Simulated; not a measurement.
**YbPd2Si2 (I4/mmm): the equilibrium volume**

Aim: the volume at which the pressure of YbPd2Si2 (I4/mmm) vanishes. This structure was made by substitution into a known type, so it needn't be the compound's stable form.

Program: an electronic-structure code. Level of theory: DFT PBEsol, scalar-relativistic, plane waves, PAW. These are calculated values, not measurements.

### Step 1. The starting structure

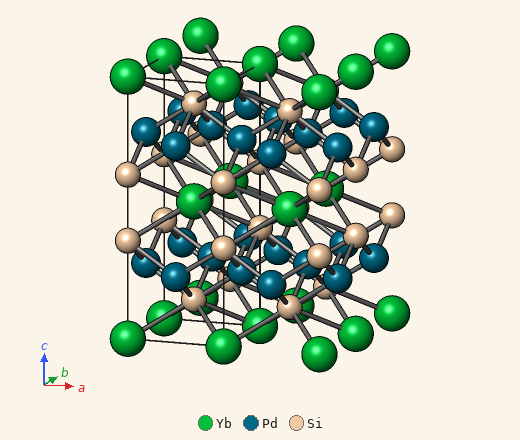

The starting structure, seen slightly off an axis (ytterbium green, palladium blue, silicon light orange). 2×2×1 cells are drawn. Atoms on the faces are drawn again on the opposite ones. The cell drawn here is the conventional one.

Coordinates:

```cif
data_structure
_symmetry_space_group_name_H-M 'I4/mmm'
_symmetry_Int_Tables_number 139
_cell_length_a 3.9911
_cell_length_b 3.9911
_cell_length_c 10.4519
_cell_angle_alpha 90.000
_cell_angle_beta 90.000
_cell_angle_gamma 90.000
_cell_volume 166.49
loop_
_atom_site_label
_atom_site_type_symbol
_atom_site_symmetry_multiplicity
_atom_site_Wyckoff_symbol
_atom_site_fract_x
_atom_site_fract_y
_atom_site_fract_z
_atom_site_occupancy
Yb1 Yb 2 a 0.00000 0.00000 0.00000 1
Pd1 Pd 4 d 0.00000 0.50000 0.25000 1
Si1 Si 4 e 0.00000 0.00000 0.37400 1
```

### Step 2. At the starting volume (PBEsol, 6×6×6 mesh)

The input, input.yaml:

```yaml
crystal:
  lattice:
    - [-1.9955488, 1.9955488, 5.2259669]
    - [1.9955488, -1.9955488, 5.2259669]
    - [1.9955488, 1.9955488, -5.2259669]
  atoms:
    - { symbol: Yb, position: [0.0, 0.0, 0.0] }
    - { symbol: Pd, position: [0.75, 0.25, 0.5] }
    - { symbol: Pd, position: [0.25, 0.75, 0.5] }
    - { symbol: Si, position: [0.374, 0.374, 0.0] }
    - { symbol: Si, position: [0.626, 0.626, 0.0] }
basis:
  ecutwfc: 420
kpoints:
  mp_grid: { grid: [6, 6, 6] }
hamiltonian:
  xc: pbesol
scf:
  occupations: { method: gaussian, width: 0.1 }
output:
  forces: true
  stress: true
  eigenvalues: true
```

The run is started by

```bash
> dft run input.yaml --threads 8 --pin off --max-ram 14336MiB --backend cpu --events-out ev --progress --plain --runs-dir out
```

Log:

```text
Warning: RAYON_NUM_THREADS=8 ignored (pool sized by the plan → 8); use --threads N
basis.fft_grid_basis auto: the FFT boxes are laid along the combinations [[1, 0, 1], [0, 1, 1], [0, 0, 1]] of the cell's own vectors, 3.991, 3.991 and 5.939 Å long. The dense box has 27×27×40 points. Along the cell's own vectors, as sized, it would have 40×40×40, 2.19 times as many. Of the 16 symmetry operations that the crystal satisfies within crystal.symmetry.tolerance (time reversal apart; of a slab, those that keep its plane) the dense box along the cell's own vectors carries 16, and the one as laid loses 12 of those. basis.fft_grid_basis: typed keeps the cell's own vectors: state it where this run's energies or levels are differenced outside the engine with another run's, or held beside a run that keeps those vectors.
Engine: dft, aarch64-unknown-linux-gnu
Pseudopotentials: kind: paw
Pseudopotential: Yb, paw, valence charge 24, recommended cutoff 420 eV (normal), Yb.paw
Pseudopotential: Pd, paw, valence charge 18, recommended cutoff 420 eV (normal), Pd.paw
Pseudopotential: Si, paw, valence charge 4, recommended cutoff 420 eV (normal), Si.paw
Functional definition: PBEsol
  exchange = pbesol_x
  correlation = pbesol_c
Crystal: 5 atoms, lattice volume = 83.244 Å³
Basis set: ecut = 420 eV, 1613 PW (Γ), FFT grids on a1+a3, a2+a3, a3, exchange–correlation on 54×54×80 points (8 copies of the dense FFT grid, shifted against one another)
Bands: 41, of which v1, the nominal top of the filled ones, is band 34 counted from 1 (33 counted from 0)
Symmetry: 16 space group operations
Space group: I4/mmm (ITA 139), of the structure as read, at distance tolerance 4.4e-5 Å
k-points: 30 of 216
Non-local potential: Yb, projectors of the file, l = 0: 3, l = 1: 2, l = 2: 2, l = 3: 3
Non-local potential: Pd, projectors of the file, l = 0: 2, l = 1: 2, l = 2: 2, l = 3: 1
Non-local potential: Si, projectors of the file, l = 0: 2, l = 1: 2, l = 2: 2
PAW form: soft (Blöchl's): semilocal exchange-correlation on the pseudo side does not see the compensation charge
PAW frozen core: Yb, regenerated for the run's functional, and the local potential with it (the file was generated under x = pbe(κ = 0.804, μ = 0.2195149727645171), c = pbe(β = 0.06672455060314922))
PAW frozen core: Pd, regenerated for the run's functional, and the local potential with it (the file was generated under x = pbe(κ = 0.804, μ = 0.2195149727645171), c = pbe(β = 0.06672455060314922))
PAW frozen core: Si, regenerated for the run's functional, and the local potential with it (the file was generated under x = pbe(κ = 0.804, μ = 0.2195149727645171), c = pbe(β = 0.06672455060314922))
PAW one-centre angular grid: Yb, 590 points (default); XC on 64 Gauss nodes
PAW one-centre angular grid: Pd, 590 points (default); XC on 64 Gauss nodes
PAW one-centre angular grid: Si, 110 points (default); XC on 64 Gauss nodes
Initial density: superposition of atomic densities (neutral atoms: chi_scale 0, normalization atom), corrected by the library's trained network
Initial wavefunctions: pseudopotential atomic-orbital guess
Functional: x = pbesol(κ = 0.804, μ = 0.12345679012345678), c = pbesol(β = 0.046)
SCF iter   1: F=—  HF=-28737.038500 eV  |F-HF|=—  |Δ(HF+E_count)|=         —  Δρ=1.60e-2  dr2=2.88e-1  ethr=1.77e-3  ⟨swp⟩=6.3  Hψ=5231  notcnv=0  defer=2
preconditioner: auto → Kerker (q_TF=auto, 2.638 Å⁻¹)  [metal: Δε(μ)=0.032 eV  Ē_g=9.009 eV  σ=0.100 eV  W_gap=0.18  n_scr=32 (ndim 8)  ℏωp=28.8 eV  f_vac=0.000  D(μ)=4.09/eV (n_scr^D=32)]
SCF iter   2: F=—  HF=-28737.017977 eV  |F-HF|=—  |Δ(HF+E_count)|=   2.05e-2  Δρ=5.27e-3  dr2=4.44e-2  ethr=4.23e-4  ⟨swp⟩=1.9  Hψ=1907  notcnv=0  defer=2
SCF iter   3: F=—  HF=-28737.013330 eV  |F-HF|=—  |Δ(HF+E_count)|=   4.65e-3  Δρ=1.25e-3  dr2=4.17e-3  ethr=6.53e-5  ⟨swp⟩=1.6  Hψ=1458  notcnv=0  defer=3
SCF iter   4: F=—  HF=-28737.012891 eV  |F-HF|=—  |Δ(HF+E_count)|=   4.39e-4  Δρ=5.31e-4  dr2=5.15e-4  ethr=6.13e-6  ⟨swp⟩=2.1  Hψ=1854  notcnv=0  defer=3
SCF iter   5: F=—  HF=-28737.012787 eV  |F-HF|=—  |Δ(HF+E_count)|=   1.04e-4  Δρ=1.35e-4  dr2=2.17e-5  ethr=7.58e-7  ⟨swp⟩=2.1  Hψ=1870  notcnv=0  defer=3
SCF iter   6: F=—  HF=-28737.012765 eV  |F-HF|=—  |Δ(HF+E_count)|=   2.22e-5  Δρ=5.70e-5  dr2=2.32e-6  ethr=3.19e-8  ⟨swp⟩=2.0  Hψ=2170  notcnv=0  defer=3
SCF iter   7: F=—  HF=-28737.012763 eV  |F-HF|=—  |Δ(HF+E_count)|=   1.99e-6  Δρ=3.17e-5  dr2=9.41e-7  ethr=3.41e-9  ⟨swp⟩=2.0  Hψ=2181  notcnv=0  defer=3
SCF iter   8: F=—  HF=-28737.012762 eV  |F-HF|=—  |Δ(HF+E_count)|=   3.22e-7  Δρ=1.07e-5  dr2=1.06e-7  ethr=1.38e-9  ⟨swp⟩=2.0  Hψ=2145  notcnv=0  defer=3
SCF iter   9: F=-28737.012762 eV  HF=-28737.012762 eV  |F-HF|=1.81e-8  |Δ(HF+E_count)|=   5.46e-8  Δρ=6.39e-6  dr2=3.62e-8  ethr=1.47e-10  ⟨swp⟩=10.8  Hψ=6703  notcnv=0
SCF 1 converged in 9 iterations: F = -28737.012762 eV  dr2 = 3.62e-8
SCF converged after 9 iterations
Free energy (F): -28737.012762 eV
Harris-Foulkes:  -28737.012762 eV  (|F-HF|=1.81e-8)
Internal energy: -28736.990167 eV  (E = F + TS)
E sigma→0 (E₀):  -28737.001464 eV
Entropy (-TS):   -0.022595 eV (-4.519 meV/atom)
Fermi energy:    15.596645 eV
--- Per-component energies (eV) ---
  E_band       = -282.774924
  E_kinetic    = 1476.009377
  E_local      = -10738.687101  (includes V_loc(G=0)·N_el)
  E_nonlocal   = 1030.191876
  E_hartree    = 4609.287348
  E_xc         = -614.960953
  E_vxc        = -729.589467  (∫ρ·V_xc dr)
  E_paw        = -15597.581566  (= ΣΔE_a)
  E_vpaw       = -539.289912  (= ΣTr[D̂ρ^β])
  E_aug_tail   = 0.000436  (compensation charges beyond the density's cutoff)
  E_ewald      = -8903.046947
  E_core_change = 1.797364  (= ΣΔE_core)
  E_smearing   = -0.022595  (= −TS)
  E_closure    = -0.000000  (closes the sum)
  Σ components = -28737.012762   (vs F -28737.012762, Δ=0.00e0)
--- Forces (eV/Å), atoms counted from 1 ---
  atom   1  Yb     0.00000000     0.00000000     0.00000000
  atom   2  Pd     0.00000000     0.00000000     0.00000000
  atom   3  Pd     0.00000000     0.00000000     0.00000000
  atom   4  Si    -0.00000000     0.00000000     1.56282979
  atom   5  Si     0.00000000     0.00000000    -1.56282979
  max |Σ_I F_I| component: 8.88e-16 eV/Å
--- Stress (GPa, compression-positive) ---
        6.287600       0.000000       0.000000
        0.000000       6.287600       0.000000
        0.000000       0.000000      -3.599209
  P = ⅓ Tr σ = 2.9920 GPa (29.920 kbar)
--- Band table (eV; the first three rows and the last of 30) ---
  k-point 0: bands = ["-69.8710", "-69.8442", "-35.7196", "-35.7162", "-35.7162", "-35.6122", "-35.5776", "-35.5593", "-35.5593", "-8.0336", "-8.0057", "-8.0057", "4.5993", "7.1506", "8.9178", "9.8735", "10.0250", "10.0250", "11.4266", "11.9536", "11.9536", "12.2597", "12.9624", "13.0138", "14.1261", "14.6803", "14.6803", "15.0984", "15.0984", "15.1721", "15.2065", "15.2278", "15.2405", "15.2405", "15.8490", "17.8567", "17.8567", "18.9239", "19.7844", "20.6244", "20.9790"]
  k-point 1: bands = ["-69.8676", "-69.8475", "-35.7211", "-35.7192", "-35.6735", "-35.6077", "-35.6032", "-35.5818", "-35.5555", "-8.0320", "-8.0282", "-8.0273", "5.0946", "7.3166", "9.3231", "9.6558", "10.2973", "10.3566", "10.8281", "11.6003", "12.0926", "12.5784", "12.6311", "12.6886", "12.8863", "14.3315", "15.0360", "15.1134", "15.1372", "15.1962", "15.2037", "15.2396", "15.2415", "15.2724", "15.2730", "16.1373", "19.2600", "19.4301", "20.3103", "20.7507", "21.5891"]
  k-point 2: bands = ["-69.8609", "-69.8542", "-35.7311", "-35.7233", "-35.6855", "-35.5988", "-35.5902", "-35.5875", "-35.5479", "-8.0765", "-8.0704", "-8.0179", "6.0726", "7.5931", "9.1308", "10.0581", "10.3177", "10.7397", "11.0920", "11.2742", "11.5654", "12.0840", "12.1876", "12.4202", "13.0032", "13.6853", "14.2215", "15.1639", "15.1768", "15.1827", "15.1828", "15.2050", "15.2249", "15.2358", "15.2753", "15.6021", "18.9359", "19.1741", "20.0628", "20.9856", "21.2270"]
  k-point 29: bands = ["-69.8710", "-69.8442", "-35.7280", "-35.7162", "-35.7162", "-35.6037", "-35.5776", "-35.5593", "-35.5593", "-8.0427", "-8.0049", "-8.0049", "5.6942", "5.8283", "8.8611", "9.8840", "10.0002", "10.0002", "10.5887", "11.8377", "11.8377", "11.8997", "12.9671", "14.1260", "14.5433", "14.5433", "15.1395", "15.1719", "15.1719", "15.1834", "15.2015", "15.3986", "15.4499", "15.4499", "16.8517", "18.6482", "19.1986", "19.1986", "19.4992", "19.5557", "21.0693"]
```

Run time: 1.3 s. Hardware: 8 threads of Arm Neoverse V1, shared host; peak memory 0.53 GiB.

Read off: volume 16.649 Å³/atom, pressure 2.99 GPa, metallic.

### Step 3. Full relaxation (PBEsol, 8×8×8 mesh)

Edit input.yaml of step 2 so:

```diff
@@ -14,3 +14,3 @@
 kpoints:
-  mp_grid: { grid: [6, 6, 6] }
+  mp_grid: { grid: [8, 8, 8] }
 hamiltonian:
@@ -23 +23,6 @@
   eigenvalues: true
+relax:
+  adjacent_minimum: "off"
+  f_tol: 0.05
+  max_steps: 80
+  cell: { stress_tol: 0.5 }
```

The run is started by

```bash
> dft run input.yaml --threads 8 --pin off --max-ram 14336MiB --backend cpu --events-out ev --progress --plain --runs-dir out
```

Log:

```text
Warning: RAYON_NUM_THREADS=8 ignored (pool sized by the plan → 8); use --threads N
basis.fft_grid_basis auto: the FFT boxes are laid along the combinations [[1, 0, 1], [0, 1, 1], [0, 0, 1]] of the cell's own vectors, 3.991, 3.991 and 5.939 Å long. The dense box has 27×27×40 points. Along the cell's own vectors, as sized, it would have 40×40×40, 2.19 times as many. Of the 16 symmetry operations that the crystal satisfies within crystal.symmetry.tolerance (time reversal apart; of a slab, those that keep its plane) the dense box along the cell's own vectors carries 16, and the one as laid loses 12 of those. basis.fft_grid_basis: typed keeps the cell's own vectors: state it where this run's energies or levels are differenced outside the engine with another run's, or held beside a run that keeps those vectors.
[... 8 set-up lines as earlier in the session ...]
Crystal: 5 atoms, lattice volume = 83.244 Å³
Basis set: ecut = 420 eV, 1613 PW (Γ), FFT grids on a1+a3, a2+a3, a3, exchange–correlation on 54×54×80 points (8 copies of the dense FFT grid, shifted against one another)
Bands: 41, of which v1, the nominal top of the filled ones, is band 34 counted from 1 (33 counted from 0)
[... 2 set-up lines as earlier in the session ...]
k-points: 59 of 512
[... 13 set-up lines as earlier in the session ...]
SCF iter   1: F=—  HF=-28737.045504 eV  |F-HF|=—  |Δ(HF+E_count)|=         —  Δρ=1.68e-2  dr2=3.14e-1  ethr=1.77e-3  ⟨swp⟩=6.3  Hψ=10323  notcnv=0  defer=4
preconditioner: auto → Kerker (q_TF=auto, 2.638 Å⁻¹)  [metal: Δε(μ)=0.094 eV  Ē_g=9.020 eV  σ=0.100 eV  W_gap=0.45  n_scr=32 (ndim 8)  ℏωp=28.8 eV  f_vac=0.000  D(μ)=2.73/eV (n_scr^D=24)]
SCF iter   2: F=—  HF=-28737.023687 eV  |F-HF|=—  |Δ(HF+E_count)|=   2.18e-2  Δρ=5.51e-3  dr2=4.77e-2  ethr=4.62e-4  ⟨swp⟩=2.0  Hψ=4241  notcnv=0  defer=6
SCF iter   3: F=—  HF=-28737.019056 eV  |F-HF|=—  |Δ(HF+E_count)|=   4.63e-3  Δρ=1.21e-3  dr2=4.29e-3  ethr=7.01e-5  ⟨swp⟩=1.3  Hψ=2424  notcnv=0  defer=6
SCF iter   4: F=—  HF=-28737.018538 eV  |F-HF|=—  |Δ(HF+E_count)|=   5.18e-4  Δρ=4.70e-4  dr2=4.82e-4  ethr=6.30e-6  ⟨swp⟩=2.0  Hψ=3529  notcnv=0  defer=6
SCF iter   5: F=—  HF=-28737.018452 eV  |F-HF|=—  |Δ(HF+E_count)|=   8.63e-5  Δρ=2.16e-4  dr2=5.56e-5  ethr=7.08e-7  ⟨swp⟩=2.0  Hψ=3742  notcnv=0  defer=6
SCF iter   6: F=—  HF=-28737.018412 eV  |F-HF|=—  |Δ(HF+E_count)|=   3.92e-5  Δρ=6.83e-5  dr2=3.79e-6  ethr=8.18e-8  ⟨swp⟩=2.0  Hψ=4213  notcnv=0  defer=6
SCF iter   7: F=—  HF=-28737.018412 eV  |F-HF|=—  |Δ(HF+E_count)|=   5.36e-7  Δρ=4.43e-5  dr2=1.51e-6  ethr=5.58e-9  ⟨swp⟩=2.0  Hψ=4287  notcnv=0  defer=6
SCF iter   8: F=—  HF=-28737.018412 eV  |F-HF|=—  |Δ(HF+E_count)|=   3.08e-7  Δρ=2.01e-5  dr2=2.77e-7  ethr=2.22e-9  ⟨swp⟩=2.0  Hψ=4204  notcnv=0  defer=6
SCF iter   9: F=-28737.018411 eV  HF=-28737.018411 eV  |F-HF|=1.59e-8  |Δ(HF+E_count)|=   8.38e-8  Δρ=7.84e-6  dr2=4.70e-8  ethr=1.47e-10  ⟨swp⟩=11.3  Hψ=13365  notcnv=0
SCF 1 converged in 9 iterations: F = -28737.018411 eV  dr2 = 4.70e-8
relax step   1: F+E_penalty+E_count = -28737.01841140 eV  Δ(F+E_penalty+E_count) = +0.000e0 eV  max|allowed force component| = 1.599e0 eV/Å  Δτ_max = 0.0000 Å  P = +3.077 GPa  Ω = 83.244 Å³  (9 SCF iters, dr2 threshold 1.00e-7 eV, accepted)
[... 16 lines left out ...]
relax step   2: F+E_penalty+E_count = -28737.31536098 eV  Δ(F+E_penalty+E_count) = -2.969e-1 eV  max|allowed force component| = 5.035e-1 eV/Å  Δτ_max = 0.0671 Å  P = +1.307 GPa  Ω = 82.577 Å³  energy of the carried Pulay correction = +2.072e-4 eV  (9 SCF iters, dr2 threshold 5.00e-7 eV, accepted)
[... 13 lines left out ...]
relax step   3: F+E_penalty+E_count = -28737.32811446 eV  Δ(F+E_penalty+E_count) = -1.275e-2 eV  max|allowed force component| = 1.450e-1 eV/Å  Δτ_max = 0.0284 Å  P = +0.490 GPa  Ω = 82.721 Å³  energy of the carried Pulay correction = +1.625e-4 eV  (8 SCF iters, dr2 threshold 5.00e-7 eV, accepted)
[... 11 lines left out ...]
relax step   4: F+E_penalty+E_count = -28737.33027499 eV  Δ(F+E_penalty+E_count) = -2.161e-3 eV  max|allowed force component| = 2.436e-2 eV/Å  Δτ_max = 0.0064 Å  P = -0.434 GPa  Ω = 83.324 Å³  energy of the carried Pulay correction = -2.476e-5 eV  (7 SCF iters, dr2 threshold 5.00e-7 eV, accepted)
[... 10 lines left out ...]
relax step   5: F+E_penalty+E_count = -28737.33082592 eV  Δ(F+E_penalty+E_count) = -5.509e-4 eV  max|allowed force component| = 1.531e-2 eV/Å  Δτ_max = 0.0017 Å  P = +0.011 GPa  Ω = 83.026 Å³  energy of the carried Pulay correction = +6.753e-5 eV  (6 SCF iters, dr2 threshold 5.00e-7 eV, accepted)
[... 12 lines left out ...]
relax step   6: F+E_penalty+E_count = -28737.33092936 eV  Δ(F+E_penalty+E_count) = -1.034e-4 eV  max|allowed force component| = 1.509e-2 eV/Å  Δτ_max = 0.0000 Å  P = +0.011 GPa  Ω = 83.026 Å³  stress off target by 1.47e-2 GPa  SCF on the basis re-selected at this cell (its energy is not comparable with the rows above)  (6 SCF iters)
basis re-selected at this cell: Δ(F+E_penalty+E_count) = -1.034e-4 eV, ΔP = -0.000 GPa vs the last step (what re-selecting the basis moved, of the pressure what is left beyond the Pulay correction that the steps carried, after the strain that the cell walked since its last selection, with what the two solves' SCF thresholds leave and, on support functions, any second-order correction that the steps lacked; it is no measure of the basis error at this ecutwfc). The dense FFT grid was sized anew with the basis: this SCF ran on 30×30×40 points, the steps before it on 27×27×40, so part of this shift can come from that change (see relax.cell in the input reference). This SCF's stress stands 1.47e-2 GPa from its target on what of the cell is left free (relax.cell.stress_tol is 5.00e-1 GPa) and its largest allowed force component is 1.51e-2 eV/Å (relax.f_tol is 5.00e-2 eV/Å): within both
SCF converged after 6 iterations
Free energy (F): -28737.330929 eV
Harris-Foulkes:  -28737.330929 eV  (|F-HF|=4.00e-11)
Internal energy: -28737.308266 eV  (E = F + TS)
E sigma→0 (E₀):  -28737.319598 eV
Entropy (-TS):   -0.022663 eV (-4.533 meV/atom)
Fermi energy:    15.424247 eV
--- Per-component energies (eV) ---
  E_band       = -277.998851
  E_kinetic    = 1474.957514
  E_local      = -10642.255634  (includes V_loc(G=0)·N_el)
  E_nonlocal   = 1029.077727
  E_hartree    = 4563.608193
  E_xc         = -614.511874
  E_vxc        = -728.997371  (∫ρ·V_xc dr)
  E_paw        = -15596.835149  (= ΣΔE_a)
  E_vpaw       = -537.998413  (= ΣTr[D̂ρ^β])
  E_aug_tail   = 0.000389  (compensation charges beyond the density's cutoff)
  E_ewald      = -8953.146795
  E_core_change = 1.797364  (= ΣΔE_core)
  E_smearing   = -0.022663  (= −TS)
  E_closure    = -0.000000  (closes the sum)
  Σ components = -28737.330929   (vs F -28737.330929, Δ=0.00e0)
--- Forces (eV/Å), atoms counted from 1 ---
  atom   1  Yb    -0.00000000    -0.00000000    -0.00000000
  atom   2  Pd     0.00000000    -0.00000000    -0.00000000
  atom   3  Pd    -0.00000000    -0.00000000     0.00000000
  atom   4  Si     0.00000000    -0.00000000     0.01508524
  atom   5  Si    -0.00000000    -0.00000000    -0.01508524
  max |Σ_I F_I| component: 8.67e-17 eV/Å
--- Stress (GPa, compression-positive) ---
        0.008984      -0.000000       0.000000
       -0.000000       0.008984      -0.000000
        0.000000       0.000000       0.014654
  P = ⅓ Tr σ = 0.0109 GPa (0.109 kbar)
--- Band table (eV; the first three rows and the last of 59) ---
  k-point 0: bands = ["-69.7123", "-69.6934", "-35.7693", "-35.5297", "-35.5297", "-35.4580", "-35.4324", "-35.4104", "-35.4104", "-8.0824", "-8.0496", "-8.0496", "4.5378", "7.6189", "9.0473", "10.2423", "10.2640", "10.2640", "12.1007", "12.1007", "12.1316", "12.3985", "12.9668", "13.0061", "14.0598", "14.6369", "14.6369", "14.9802", "14.9802", "15.0823", "15.1257", "15.1427", "15.1509", "15.1509", "15.7065", "17.2328", "17.2328", "18.9197", "19.4139", "20.4036", "20.4997"]
[... 3 lines left out ...]
--- Relaxed structure (5 steps of the walk, 5 accepted, 1 SCFs on fresh bases) ---
  F+E_penalty+E_count = -28737.33092936 eV   max|allowed force component| = 1.509e-2 eV/Å   (the final SCF, on the basis selected at the relaxed cell)
  cell:  # Å, volume = 83.0260 Å³
    - [-2.045435828482801, 2.045435828482801, 4.96115223523264]
    - [2.045435828482801, -2.045435828482801, 4.96115223523264]
    - [2.045435828482801, 2.045435828482801, -4.96115223523264]
  atoms:
    - { symbol: Yb, position: [-9.958291982160129e-20, -9.958291982160129e-20, 2.55227129661916e-35] }
    - { symbol: Pd, position: [0.75, 0.25, 0.49999999999999994] }
    - { symbol: Pd, position: [0.25, 0.75, 0.49999999999999994] }
    - { symbol: Si, position: [0.3826900314986473, 0.3826900314986473, -2.3468637530002287e-35] }
    - { symbol: Si, position: [0.6173099685013527, 0.6173099685013527, -3.0185300383298683e-35] }
```

Wall time 14 s (8 threads of Arm Neoverse V1, shared host); peak memory 0.62 GiB.

How the relaxation went:

```
step  energy from step 1 (meV/atom)  largest force component (eV/Å)  pressure (GPa)  volume (Å³/atom)
   1                            0.0                           1.599            3.08            16.649
   2                          -59.4                           0.504            1.31            16.515
   3                          -61.9                           0.145            0.49            16.544
   4                          -62.4                           0.024           -0.43            16.665
   5                          -62.5                           0.015            0.01            16.605
   6                          -62.5                           0.015            0.01            16.605
```

Step 1 is the start. Step 6 repeats the geometry before it on a plane-wave basis chosen anew for the final cell, which leaves the energy as it was.

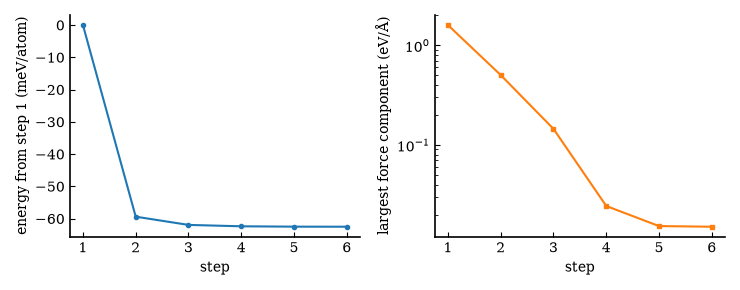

Energy and largest force along the relaxation.

Read off: volume 16.605 Å³/atom, pressure 0.01 GPa, a metal on this mesh.

(Part 1 of 2 ends here.)
